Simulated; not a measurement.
# Stack of TiSi2As4 under arsenene, unshifted in a perpendicular field

Wanted: the out-of-plane response of the stack of TiSi2As4 under arsenene, unshifted. A positive field points along +c.

Method: plane-wave DFT, PBE-D3(BJ), built-in PAW, in the first sound run; inputs show where later runs differ.

**1. The structure**

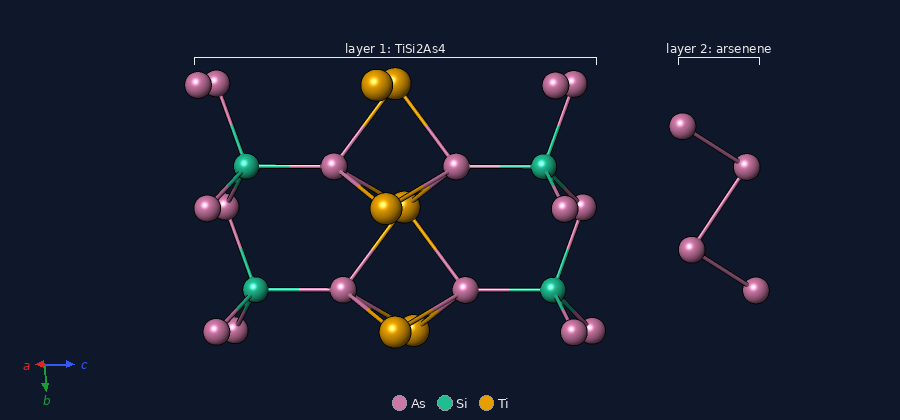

The cell as given, from the side, with the c axis across the page (arsenic pink, silicon teal, titanium orange). 1×2×1 cells are drawn. Bonds to atoms that aren't drawn are left out. Some periodic images of atoms are drawn too.

The cell holds 9 atoms: 6 As, 2 Si and 1 Ti. Cell: a = 3.620 Å, b = 3.620 Å, c = 57.995 Å, α = 90.0°, β = 90.0°, γ = 120.0°. Regions: layer 1: TiSi2As4, 7 atoms (4 As, 2 Si and 1 Ti); layer 2: arsenene, 2 atoms (2 As). Vacuum lies along c.

**2. Relaxing the slab**

The starting cell is a guess, so the in-plane lattice and the atoms are relaxed first, with the slab cut off from its images along the normal.

input.yaml reads:

```yaml
crystal:
  lattice:
    - [3.62, 0.0, 0.0]
    - [-1.81, 3.1350119617, 0.0]
    - [0.0, 0.0, 57.9950835287]
  atoms:
    - { symbol: As, position: [0.0, 0.0, 0.3836532107] }
    - { symbol: Si, position: [0.3333333333, 0.6666666667, 0.3967917577] }
    - { symbol: As, position: [0.3333333333, 0.6666666667, 0.4352432929] }
    - { symbol: Ti, position: [0.0, 0.0, 0.4620657499] }
    - { symbol: As, position: [0.3333333333, 0.6666666667, 0.488888207] }
    - { symbol: Si, position: [0.3333333333, 0.6666666667, 0.5273397422] }
    - { symbol: As, position: [0.0, 0.0, 0.5404782892] }
    - { symbol: As, position: [0.6666666667, 0.3333333333, 0.592206812] }
    - { symbol: As, position: [0.3333333333, 0.6666666667, 0.6163467893] }
  periodic: [true, true, false]
kpoints:
  mp_grid: { grid: [12, 12, 1] }
hamiltonian:
  xc: pbe
  dispersion: d3bj
scf:
  occupations: { method: fermi_dirac, width: 0.05 }
  convergence: { dr2_threshold: 1.0e-09 }
relax:
  f_tol: 0.004
  max_steps: 90
  cell: {}
output:
  write_potential: true
  write_density: true
  volumetric_format: npy
```

Run with:

```bash
$ dft run input.yaml --threads 4 --pin off --max-ram 12288MiB --backend cpu --events-out ev --progress --plain --runs-dir out
```

Numbers of over 12 decimals in the logs are rounded to 6 here.

Log:

```text
Warning: relax.cell: scf.convergence.dr2_threshold = 1e-9 eV is looser than the 1.63037881228e-10 eV advised for a relaxation that steers and ends on the stress (1e-10 eV for each atom of the cell: 9, times the square of relax.cell.stress_2d_tol = 0.05 N/m over 23.5 Å (the atoms' height at the walk's start and 5 Å past either face), 2.128e-2 GPa, over a crystal's default 0.05). What an SCF threshold leaves in a stress goes as its square root, and in the free energy as the threshold itself, and one threshold admits the most on a small cell: [figures from the program's tests cut] Set scf.convergence.dr2_threshold to 1.63037881228e-10 eV or tighter. [rest of the remark cut]
Engine: dft, x86_64-unknown-linux-gnu
Pseudopotentials: kind: paw
Pseudopotential: As, paw, valence charge 15, recommended cutoff 420 eV (normal), As.paw
Pseudopotential: Si, paw, valence charge 4, recommended cutoff 420 eV (normal), Si.paw
Pseudopotential: Ti, paw, valence charge 12, recommended cutoff 420 eV (normal), Ti.paw
Functional definition: PBE
  parameter kappa = 0.804
  parameter beta = 0.066725
  exchange = pbe_x(kappa = kappa, mu = beta*pi^2/3)
  correlation = pbe_c(beta = beta)
Crystal: 9 atoms, lattice volume = 658.171 Å³
Basis set: ecut = 420 eV, 12673 PW (Γ), exchange–correlation on 50×50×800 points (8 copies of the dense FFT grid, shifted against one another)
Bands: 66, of which v1, the nominal top of the filled ones, is band 55 counted from 1 (54 counted from 0)
Symmetry: 6 space group operations
Space group: P3m1 (ITA 156), of the structure as read, at distance tolerance 8.7e-5 Å
k-points: 19 of 144 (time reversal used)
Non-local potential: As, projectors of the file, l = 0: 2, l = 1: 2, l = 2: 3, l = 3: 1
Non-local potential: Si, projectors of the file, l = 0: 2, l = 1: 2, l = 2: 2
Non-local potential: Ti, projectors of the file, l = 0: 3, l = 1: 2, l = 2: 3, l = 3: 1
PAW form: soft (Blöchl's): semilocal exchange-correlation on the pseudo side does not see the compensation charge
PAW one-centre angular grid: As, 590 points (default); XC on 64 Gauss nodes
PAW one-centre angular grid: Si, 110 points (default); XC on 64 Gauss nodes
PAW one-centre angular grid: Ti, 590 points (default); XC on 64 Gauss nodes
Initial density: superposition of atomic densities (neutral atoms: chi_scale 0, normalization atom), corrected by the library's trained network
Initial wavefunctions: pseudopotential atomic-orbital guess
Functional: x = pbe(κ = 0.804, μ = 0.219515), c = pbe(β = 0.066725)
SCF iter   1: F=—  HF=-32911.375754 eV  |F-HF|=—  |Δ(HF+E_count)|=         —  Δρ=4.00e-3  dr2=4.05e-1  ethr=1.77e-3  ⟨swp⟩=11.8  Hψ=6351  notcnv=0  defer=14
preconditioner: auto → LDOS  [metal: Δε(μ)=0.055 eV  Ē_g=8.034 eV  σ=0.050 eV  W_gap=0.26  n_scr=66 (ndim 8)  ℏωp=9.4 eV  f_vac=0.704  D(μ)=2.06/eV (n_scr^D=12)  β→1.0]
SCF iter   2: F=—  HF=-32911.362877 eV  |F-HF|=—  |Δ(HF+E_count)|=   1.29e-2  Δρ=3.29e-3  dr2=4.00e-1  ethr=3.68e-4  ⟨swp⟩=4.5  Hψ=2486  notcnv=0  defer=47
SCF iter   3: F=—  HF=-32911.332663 eV  |F-HF|=—  |Δ(HF+E_count)|=   3.02e-2  Δρ=8.40e-4  dr2=3.65e-2  ethr=3.63e-4  ⟨swp⟩=3.6  Hψ=1918  notcnv=0  defer=47
SCF iter   4: F=—  HF=-32911.328465 eV  |F-HF|=—  |Δ(HF+E_count)|=   4.20e-3  Δρ=3.71e-4  dr2=4.97e-3  ethr=3.32e-5  ⟨swp⟩=3.0  Hψ=2176  notcnv=0  defer=41
SCF iter   5: F=—  HF=-32911.327895 eV  |F-HF|=—  |Δ(HF+E_count)|=   5.70e-4  Δρ=1.09e-4  dr2=2.17e-4  ethr=4.51e-6  ⟨swp⟩=3.1  Hψ=1895  notcnv=0  defer=41
SCF iter   6: F=—  HF=-32911.327896 eV  |F-HF|=—  |Δ(HF+E_count)|=   2.05e-7  Δρ=4.77e-5  dr2=3.19e-5  ethr=1.98e-7  ⟨swp⟩=3.0  Hψ=2141  notcnv=0  defer=41
SCF iter   7: F=—  HF=-32911.327950 eV  |F-HF|=—  |Δ(HF+E_count)|=   5.42e-5  Δρ=1.80e-5  dr2=4.65e-6  ethr=2.90e-8  ⟨swp⟩=3.1  Hψ=2144  notcnv=0  defer=41
SCF iter   8: F=—  HF=-32911.327910 eV  |F-HF|=—  |Δ(HF+E_count)|=   4.01e-5  Δρ=6.93e-6  dr2=4.95e-7  ethr=4.23e-9  ⟨swp⟩=3.0  Hψ=1884  notcnv=0  defer=41
SCF iter   9: F=—  HF=-32911.327910 eV  |F-HF|=—  |Δ(HF+E_count)|=   5.63e-7  Δρ=2.92e-6  dr2=1.22e-7  ethr=4.50e-10  ⟨swp⟩=3.0  Hψ=2499  notcnv=0  defer=41
SCF iter  10: F=—  HF=-32911.327910 eV  |F-HF|=—  |Δ(HF+E_count)|=   5.19e-8  Δρ=6.43e-7  dr2=4.21e-9  ethr=1.11e-10  ⟨swp⟩=3.0  Hψ=1937  notcnv=0  defer=41
SCF iter  11: F=-32911.327910 eV  HF=-32911.327910 eV  |F-HF|=4.58e-9  |Δ(HF+E_count)|=   1.04e-8  Δρ=2.05e-7  dr2=4.50e-10  ethr=1.00e-12  ⟨swp⟩=12.2  Hψ=9317  notcnv=0
SCF 1 converged in 11 iterations: F = -32911.327910 eV  dr2 = 4.50e-10
  greatest PAW one-centre occupation: 0.999 electrons in one spin orbital (limit 2), on the As atom at site 7 (counted from 0), in its partial waves of l = 2
relax step   1: F+E_penalty+E_count = -32911.32791042 eV  Δ(F+E_penalty+E_count) = +0.000e0 eV  max|allowed force component| = 3.285e0 eV/Å  Δτ_max = 0.0000 Å  P = +9.371 N/m  Ω = 658.171 Å³  fix = [c, alpha, beta]  reactions: c +0.000 N/m  (11 SCF iters, accepted)
Crystal: 9 atoms, lattice volume = 659.058 Å³
Basis set: ecut = 420 eV, 12709 PW (Γ), exchange–correlation on 50×50×800 points (8 copies of the dense FFT grid, shifted against one another)
Initial density: handed on by an earlier stage of this run
Initial wavefunctions: those handed on with the density
iter 1 solved again at ethr=7.04e-4 eV; its pass at ethr=3.10e-3 eV (dr2=7.74e-1 eV) is discarded
SCF iter   1: F=—  HF=-32912.642169 eV  |F-HF|=—  |Δ(HF+E_count)|=         —  Δρ=6.18e-3  dr2=7.77e-1  ethr=7.04e-4  ⟨swp⟩=3.1  Hψ=6511  notcnv=0
preconditioner: auto → LDOS  [metal: Δε(μ)=0.078 eV  Ē_g=7.985 eV  σ=0.050 eV  W_gap=0.34  n_scr=66 (ndim 8)  ℏωp=9.4 eV  f_vac=0.701  D(μ)=2.42/eV (n_scr^D=14)  β→1.0]
SCF iter   2: F=—  HF=-32912.616213 eV  |F-HF|=—  |Δ(HF+E_count)|=   2.60e-2  Δρ=3.79e-3  dr2=2.45e-1  ethr=7.04e-4  ⟨swp⟩=4.8  Hψ=2553  notcnv=0  defer=9
SCF iter   3: F=—  HF=-32912.572864 eV  |F-HF|=—  |Δ(HF+E_count)|=   4.33e-2  Δρ=1.25e-3  dr2=4.29e-2  ethr=2.23e-4  ⟨swp⟩=4.2  Hψ=2481  notcnv=0  defer=57
SCF iter   4: F=—  HF=-32912.568173 eV  |F-HF|=—  |Δ(HF+E_count)|=   4.69e-3  Δρ=2.36e-4  dr2=3.35e-3  ethr=3.90e-5  ⟨swp⟩=2.7  Hψ=1789  notcnv=0  defer=57
SCF iter   5: F=—  HF=-32912.567833 eV  |F-HF|=—  |Δ(HF+E_count)|=   3.40e-4  Δρ=9.47e-5  dr2=6.83e-4  ethr=3.05e-6  ⟨swp⟩=3.0  Hψ=1854  notcnv=0  defer=57
SCF iter   6: F=—  HF=-32912.567787 eV  |F-HF|=—  |Δ(HF+E_count)|=   4.62e-5  Δρ=4.61e-5  dr2=1.08e-4  ethr=6.21e-7  ⟨swp⟩=3.0  Hψ=1933  notcnv=0  defer=57
SCF iter   7: F=—  HF=-32912.567780 eV  |F-HF|=—  |Δ(HF+E_count)|=   7.26e-6  Δρ=1.67e-5  dr2=4.66e-6  ethr=9.79e-8  ⟨swp⟩=2.9  Hψ=1737  notcnv=0  defer=57
[...]
relax step   4: F+E_penalty+E_count = -32912.74719844 eV  Δ(F+E_penalty+E_count) = -1.153e-2 eV  max|allowed force component| = 1.510e-1 eV/Å  Δτ_max = 0.0202 Å  P = -0.043 N/m  Ω = 670.526 Å³  energy of the carried Pulay correction = -4.831e-4 eV  fix = [c, alpha, beta]  reactions: c -0.000 N/m  (9 SCF iters, accepted)
[...]
relax step   5: F+E_penalty+E_count = -32912.75011723 eV  Δ(F+E_penalty+E_count) = -2.919e-3 eV  max|allowed force component| = 5.141e-2 eV/Å  Δτ_max = 0.0909 Å  P = +0.164 N/m  Ω = 671.518 Å³  energy of the carried Pulay correction = -5.215e-4 eV  fix = [c, alpha, beta]  reactions: c +0.000 N/m  (10 SCF iters, accepted)
[...]
relax step   6: F+E_penalty+E_count = -32912.75053054 eV  Δ(F+E_penalty+E_count) = -4.133e-4 eV  max|allowed force component| = 2.006e-2 eV/Å  Δτ_max = 0.0155 Å  P = +0.064 N/m  Ω = 672.500 Å³  energy of the carried Pulay correction = -5.595e-4 eV  fix = [c, alpha, beta]  reactions: c +0.000 N/m  (8 SCF iters, accepted)
[...]
relax step   7: F+E_penalty+E_count = -32912.75054756 eV  Δ(F+E_penalty+E_count) = -1.702e-5 eV  max|allowed force component| = 6.315e-3 eV/Å  Δτ_max = 0.0013 Å  P = +0.007 N/m  Ω = 672.744 Å³  energy of the carried Pulay correction = -5.689e-4 eV  fix = [c, alpha, beta]  reactions: c +0.000 N/m  (7 SCF iters, accepted)
[...]
relax step   8: F+E_penalty+E_count = -32912.75054785 eV  Δ(F+E_penalty+E_count) = -2.928e-7 eV  max|allowed force component| = 1.057e-3 eV/Å  Δτ_max = 0.0013 Å  P = -0.001 N/m  Ω = 672.782 Å³  energy of the carried Pulay correction = -5.704e-4 eV  fix = [c, alpha, beta]  reactions: c -0.000 N/m  (7 SCF iters, accepted)
Initial wavefunctions: pseudopotential atomic-orbital guess (no wavefunctions were taken with the density)
iter 1 solved again at ethr=1.45e-6 eV; its pass at ethr=3.10e-3 eV (dr2=1.60e-3 eV) is discarded
SCF iter   1: F=—  HF=-32912.750578 eV  |F-HF|=—  |Δ(HF+E_count)|=         —  Δρ=3.60e-5  dr2=2.83e-7  ethr=1.45e-6  ⟨swp⟩=5.5  Hψ=10351  notcnv=0
eigensolver tolerance schedule: the retry pair's looser diagonalisation over-reported the residual by 5642.51 of it (diagonalisation noise at an unbounded share of the residual, at the tolerance the schedule requests for it); recorded, not acted on — ethr = c·dr2/N_el stays at c = 1.0e-1
SCF iter   2: F=—  HF=-32912.751143 eV  |F-HF|=—  |Δ(HF+E_count)|=   5.65e-4  Δρ=3.40e-6  dr2=1.60e-7  ethr=2.57e-10  ⟨swp⟩=5.3  Hψ=4107  notcnv=0
SCF iter   3: F=—  HF=-32912.751134 eV  |F-HF|=—  |Δ(HF+E_count)|=   8.64e-6  Δρ=2.26e-6  dr2=1.50e-8  ethr=1.45e-10  ⟨swp⟩=2.8  Hψ=2449  notcnv=0
SCF iter   4: F=—  HF=-32912.751142 eV  |F-HF|=—  |Δ(HF+E_count)|=   7.74e-6  Δρ=5.37e-7  dr2=2.29e-9  ethr=1.36e-11  ⟨swp⟩=3.2  Hψ=2715  notcnv=0
SCF iter   5: F=-32912.751143 eV  HF=-32912.751143 eV  |F-HF|=4.09e-8  |Δ(HF+E_count)|=   7.21e-7  Δρ=9.17e-8  dr2=5.31e-11  ethr=1.00e-12  ⟨swp⟩=16.6  Hψ=9572  notcnv=0
SCF 9 converged in 5 iterations: F = -32912.751143 eV  dr2 = 5.31e-11
relax step   9: F+E_penalty+E_count = -32912.75114298 eV  Δ(F+E_penalty+E_count) = -5.951e-4 eV  max|allowed force component| = 1.063e-3 eV/Å  Δτ_max = 0.0000 Å  P = +0.004 N/m  Ω = 672.782 Å³  fix = [c, alpha, beta]  reactions: c +0.000 N/m  stress off target by 4.25e-3 N/m on what of the cell is left free  SCF on the basis re-selected at this cell (its energy is not comparable with the rows above)  (5 SCF iters)
basis re-selected at this cell: Δ(F+E_penalty+E_count) = -5.951e-4 eV, ΔP = +0.006 N/m vs the last step (what re-selecting the basis moved, of the pressure what is left beyond the Pulay correction that the steps carried, after the strain that the cell walked since its last selection, with what the two solves' SCF thresholds leave and, on support functions, any second-order correction that the steps lacked; it is no m [...]
WARN: The output density's exchange-correlation potential varies sharply where the density is thin. Do not read a vacuum level from v_tot or v_xc, or from such a field of the output density. On a cell that repeats whose density bears no net charge and no dipole along the vacuum's axis use v_es (v_loc + v_h of the components); under efield.dipole_correction with no amplitude use v_es + v_field, which holds any externa [...]
SCF converged after 5 iterations
Free energy (F): -32912.751143 eV
Harris-Foulkes:  -32912.751143 eV  (|F-HF|=4.09e-8)
Internal energy: -32912.734530 eV  (E = F + TS)
E sigma→0 (E₀):  -32912.742836 eV
Entropy (-TS):   -0.016613 eV (-1.846 meV/atom)
Fermi energy:    -4.793819 eV
--- Per-component energies (eV) ---
  E_band       = -3188.827478
  E_kinetic    = 973.272884
  E_local      = -877406.066628  (includes V_loc(G=0)·N_el)
  E_nonlocal   = -3964.356158
  E_hartree    = 438341.030808
  E_xc         = -684.641090
  E_vxc        = -692.741734  (∫ρ·V_xc dr)
  E_paw        = -13082.614768  (= ΣΔE_a)
  E_vpaw       = 1219.000563  (= ΣTr[D̂ρ^β])
  E_aug_tail   = 0.000201  (compensation charges beyond the density's cutoff)
  E_ewald      = 422913.857479
  E_disp       = -3.217258  (pairwise vdW)
  E_smearing   = -0.016613  (= −TS)
  E_closure    = 0.000000  (closes the sum)
  Σ components = -32912.751143   (vs F -32912.751143, Δ=0.00e0)
--- Forces (eV/Å), atoms counted from 1 ---
  atom   1  As    -0.00000000     0.00000000     0.00016763
  atom   2  Si    -0.00000000    -0.00000000    -0.00037877
  atom   3  As    -0.00000000     0.00000000     0.00106315
  atom   4  Ti    -0.00000000     0.00000000    -0.00044246
  atom   5  As    -0.00000000     0.00000000    -0.00064202
  atom   6  Si     0.00000000     0.00000000     0.00053746
  atom   7  As    -0.00000000     0.00000000    -0.00031829
  atom   8  As    -0.00000000     0.00000000     0.00020282
  atom   9  As    -0.00000000     0.00000000    -0.00018961
  max |Σ_I F_I| component: 8.30e-8 eV/Å
--- 2D stress c σ (N/m, compression-positive) ---
        0.004247      -0.000000      -0.000000
       -0.000000       0.004247      -0.000000
       -0.000000      -0.000000       0.000000
  P = ½ c Tr σ = 0.0042 N/m
--- Band table (eV; the first three rows and the last of 19) ---
  k-point 0: bands = [... 51 lower, -5.5488, -4.9160, -4.8246, -4.8246, -4.1634, -3.3896, -2.6398, -2.5766, ... 7 higher]
  k-point 1: bands = [... 51 lower, -5.6852, -4.9857, -4.9286, -4.7693, -4.0171, -3.1721, -2.4609, -2.3976, ... 7 higher]
  k-point 2: bands = [... 51 lower, -5.7629, -5.4623, -5.1858, -4.9723, -4.2327, -3.3028, -2.7574, -2.6300, ... 7 higher]
  k-point 18: bands = [... 51 lower, -7.3562, -7.2330, -6.5667, -5.7078, -3.9644, -3.3855, -3.3339, -2.9719, ... 7 higher]
  the weakly bound empty levels are not read free of the cell's end (no_gap_told)
--- Relaxed structure (8 steps of the walk, 8 accepted, 1 SCFs on fresh bases) ---
  F+E_penalty+E_count = -32912.75114298 eV   max|allowed force component| = 1.063e-3 eV/Å   (the final SCF, on the basis selected at the relaxed cell)
  cell:  # Å, volume = 672.7825 Å³
    - [3.659961, 0, 0]
    - [-1.829980, 3.169619, 0]
    - [0, 0, 57.9950835287]
  atoms:
    - { symbol: As, position: [-1.0090585661586201e-17, -2.771972272618478e-17, 0.378200] }
    - { symbol: Si, position: [0.333333, 0.666667, 0.397075] }
    - { symbol: As, position: [0.333333, 0.666667, 0.437454] }
    - { symbol: Ti, position: [-7.985533482863124e-18, -2.3509618368738625e-17, 0.462762] }
    - { symbol: As, position: [0.333333, 0.666667, 0.488236] }
    - { symbol: Si, position: [0.333333, 0.666667, 0.528408] }
    - { symbol: As, position: [-5.890480272821811e-18, -1.9319511948656e-17, 0.547295] }
    - { symbol: As, position: [0.666667, 0.333333, 0.590115] }
    - { symbol: As, position: [0.333333, 0.666667, 0.613469] }
```

Run time: 2.4 min. Hardware: 4 threads of Intel Xeon Platinum 8375C at 2.90GHz (Ice Lake), shared host; peak memory 1.8 GiB.

Relaxation path:

| step | energy less that of the first step (eV) | largest force component (eV/Å) | volume (Å³) |
| --- | --- | --- | --- |
| 1 | 0.0000 | 3.2854 | 658.17 |
| 2 | -1.2398 | 1.0952 | 659.06 |
| 3 | -1.4078 | 0.2104 | 660.58 |
| 4 | -1.4193 | 0.1510 | 670.53 |
| 5 | -1.4222 | 0.0514 | 671.52 |
| 6 | -1.4226 | 0.0201 | 672.50 |
| 7 | -1.4226 | 0.0063 | 672.74 |
| 8 | -1.4226 | 0.0011 | 672.78 |
| 9* | -1.4232 | 0.0011 | 672.78 |

Relaxation steps marked * repeat the geometry before them on a plane-wave basis chosen anew for their cell, so energy and pressure can jump there.

Forces are held to the 6 operations that the run works with; a distortion that breaks them can't arise in this run.

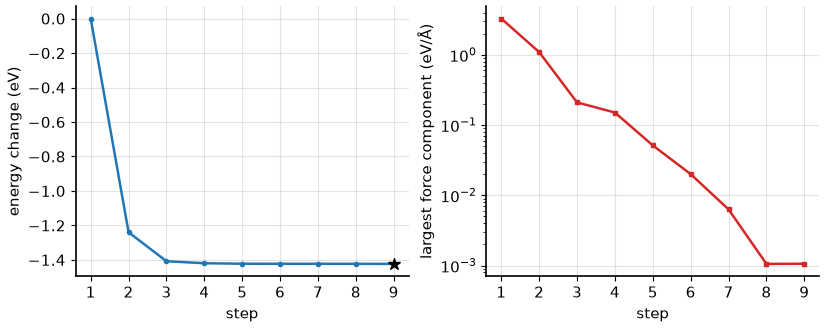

Energy and largest force along the relaxation. Stars mark steps on a basis chosen anew.

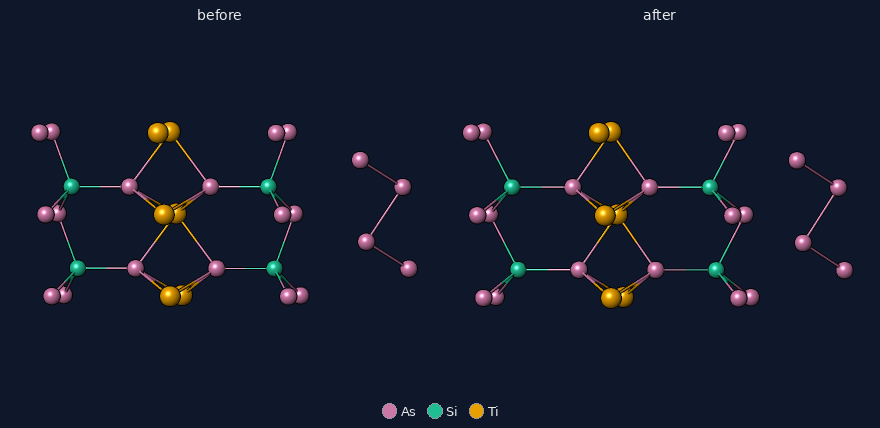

The structure before and after the relaxation, drawn at the same scale. Bonds to atoms that aren't drawn are left out.

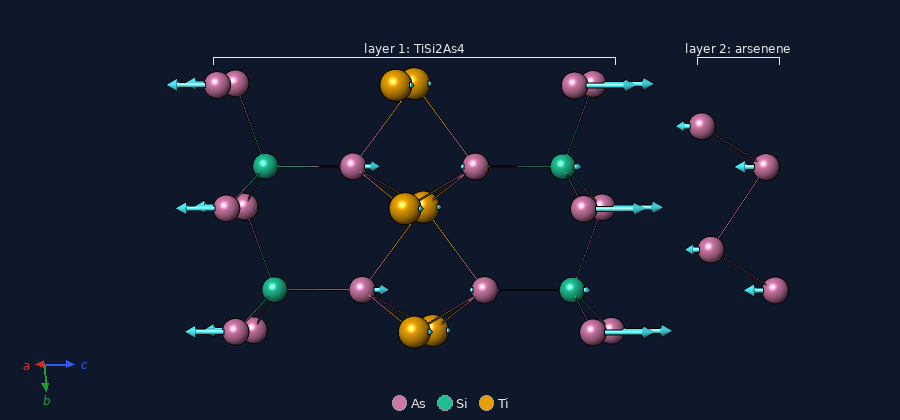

Displacements in the relaxation, exaggerated, measured against the changing cell; the longest in the cell stands for 0.40 Å. Bonds to atoms that aren't drawn are left out. 1×2×1 cells are drawn. Some periodic images of atoms are drawn too.

| cell as run | before | after | change |
| --- | --- | --- | --- |
| a (Å) | 3.620 | 3.660 | +1.1 % |
| b (Å) | 3.620 | 3.660 | +1.1 % |

The atoms that moved most (Å, along periodic axes as changes of fractional coordinates times the final cell, across vacuum about the mean position):

| atom | dx | dy | dz | length |
| --- | --- | --- | --- | --- |
| As7 | 0.000 | 0.000 | 0.395 | 0.395 |
| As1 | 0.000 | 0.000 | -0.316 | 0.316 |
| As9 | 0.000 | 0.000 | -0.167 | 0.167 |
| As3 | 0.000 | 0.000 | 0.128 | 0.128 |
| As8 | 0.000 | 0.000 | -0.121 | 0.121 |
| Si6 | 0.000 | 0.000 | 0.062 | 0.062 |
| Ti4 | 0.000 | 0.000 | 0.040 | 0.040 |
| As5 | 0.000 | 0.000 | -0.038 | 0.038 |

Final coordinates:

```cif
data_structure
_symmetry_space_group_name_H-M 'P 1'
_symmetry_Int_Tables_number 1
_cell_length_a 3.6600
_cell_length_b 3.6600
_cell_length_c 57.9951
_cell_angle_alpha 90.000
_cell_angle_beta 90.000
_cell_angle_gamma 120.000
_cell_volume 672.78
loop_
_atom_site_label
_atom_site_type_symbol
_atom_site_fract_x
_atom_site_fract_y
_atom_site_fract_z
_atom_site_occupancy
As1 As 0.00000 0.00000 0.37820 1
Si2 Si 0.33333 0.66667 0.39708 1
As3 As 0.33333 0.66667 0.43745 1
Ti4 Ti 0.00000 0.00000 0.46276 1
As5 As 0.33333 0.66667 0.48824 1
Si6 Si 0.33333 0.66667 0.52841 1
As7 As 0.00000 0.00000 0.54730 1
As8 As 0.66667 0.33333 0.59011 1
As9 As 0.33333 0.66667 0.61347 1
```

This step gave:

```
energy at zero smearing : -32912.7428 eV
```

The lattice constant a goes from 3.620 to 3.660 Å.

[end of part 1 of 4]

[Logs are printed without paths, hosts, clocks, repeated set-up lines and the standing remarks that a program may print on its own settings, such as how far it seeks lower states.]

[Hosts, paths, dates, database ids (printed as entryN), source tags and the programs' standing remarks are cut or masked in the printed files.]

[Maps of the electrostatic potential energy from the program leave out the sawtooth potential of an applied field or a dipole correction, so their vacuum need not be flat; planar profiles and work functions include it.]
